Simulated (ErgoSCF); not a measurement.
# Two attempts at BNH4 (SMILES BN)

Aim: the energy of BNH4 at B3LYP/6-31G* (spherical functions).

The calculation is run with ErgoSCF 3.8.

8 further runs of the same task are left out: 8 set aside as unsound or not needed.

### 1 The structure to begin with

BNH4: 6 atoms, total charge 0, spin state singlet. SMILES: `BN`. The shape is that of a PBE0-D4/def2-TZVP optimisation.

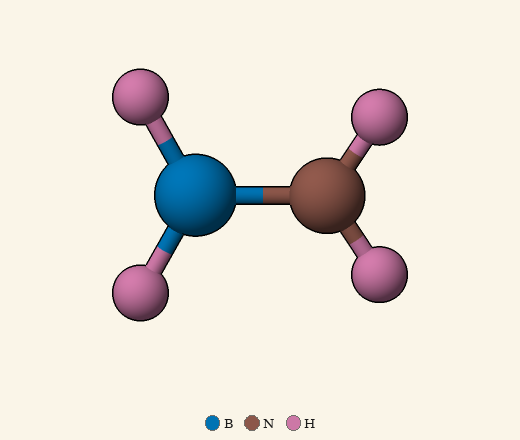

Viewed from a chosen angle; boron blue, nitrogen brown, hydrogen pink.

### 2 First attempt

input.xyz reads:

```xyz
6

B     -0.128200    -0.679600    -0.025600
N      0.146100     0.677400     0.010800
H      0.225800    -1.368000     0.887500
H     -0.712000    -1.128700    -0.969200
H     -0.121600     1.313700    -0.720800
H      0.632000     1.121400     0.771300
```

Started as:

```console
ergo -m input.xyz -e 'set_nthreads(1)' -e 'tmpdir = "."' -e 'scf.use_diagonalization = 1' -e 'scf.output_mulliken_pop = 1' -e 'XC.radint = 0.001' -e 'XC.angint = 3' -e 'scf.max_number_of_iterations = 56' -e 'scf.convergence_threshold = 1e-06' -e 'XC.type = "LMG"' -e 'XC.angmin = 3' -e 'basis = "6-31Gs"' -e 'run "B3LYP-G"'
```

The log of the run:

```text
[...]
INDF Weighted mixed functional:
[...]
INSC Energy   1 =        -35.32777334747
[...]
INDE E_LUMO =          0.00035542983
[...]
INSC Energy  13 =        -82.15908262413  ( diff     -0.000000000010090 )
[...]
RESC CONVERGED after  13 iterations.
RESC FINAL ENERGY:        -82.15908262413
[...]
INSC SCF: dipole_moment_x [atomic units] =       0.16003081
INSC SCF: dipole_moment_y [atomic units] =       0.68639405
INSC SCF: dipole_moment_z [atomic units] =       0.06509305
[...]
```

Run time: 3.6 s. Hardware: 1 thread of Intel Xeon Platinum 8259CL at 2.50GHz (Skylake/Cascade Lake), shared host; peak memory 0.27 GiB.

### 3 What went wrong

The program ended normally, but the settings are unsound, so its numbers aren't properties of the molecule.

The fault: the grid is far too coarse. The sound input differs in these keys, not all of which need be the cause: radint 5e-09 in place of 0.001; angular grid order 29 in place of 3.

### 4 Try two

molecule.xyz reads:

```xyz
6

B     -0.128200    -0.679600    -0.025600
N      0.146100     0.677400     0.010800
H      0.225800    -1.368000     0.887500
H     -0.712000    -1.128700    -0.969200
H     -0.121600     1.313700    -0.720800
H      0.632000     1.121400     0.771300
```

Started as:

```console
ergo -m molecule.xyz -e 'set_nthreads("env")' -e 'tmpdir = "."' -e 'scf.use_diagonalization = 1' -e 'basis = "6-31Gs"' -e 'scf.convergence_threshold = 1e-06' -e 'XC.type = "LMG"' -e 'scf.output_mulliken_pop = 1' -e 'scf.max_number_of_iterations = 100' -e 'run "B3LYP-G"'
```

The log of the run:

```text
[...]
INDF Weighted mixed functional:
[...]
INSC Energy   1 =        -35.30480986749
[...]
INDE E_LUMO =          0.02595860873
[...]
INSC Energy  12 =        -82.03766400715  ( diff     -0.000000000036749 )
[...]
RESC CONVERGED after  12 iterations.
RESC FINAL ENERGY:        -82.03766400715
[...]
INSC SCF: dipole_moment_x [atomic units] =       0.16712195
INSC SCF: dipole_moment_y [atomic units] =       0.82733786
INSC SCF: dipole_moment_z [atomic units] =       0.02216281
[...]
```

It took 4.8 s on 1 thread of Intel Xeon Platinum 8259CL at 2.50GHz (Skylake/Cascade Lake), shared host; peak memory 0.26 GiB.

### 5 What came out

Level: B3LYP/6-31G* (spherical functions).

| quantity | value |
| --- | --- |
| total energy | -82.03766 Eh |
| dipole moment | 2.15 D |

The first attempt's energy was -3.304 eV off this one.
